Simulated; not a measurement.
The neptunium ion Np⁴¹⁺; electrons: [Kr] 4d10 4f6 (high spin). Computed with the in-house radial solver: scalar-relativistic Kohn-Sham, SCAN, spin-polarised, spherical densities, finite nucleus.

Wanted: the radial spin density.

The curve integrates to 6 unpaired electrons, held by 4f (+6). Its largest value, 22.8 electrons/bohr, lies near r = 0.26 bohr. Regions of the opposite sign are negligible.

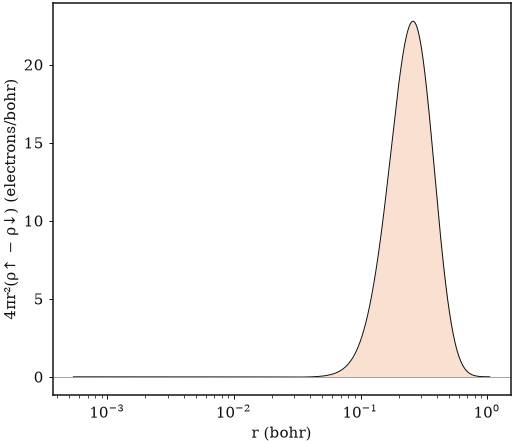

The run behind this needed 0.2 s (wall time) on one thread (processor not recorded).
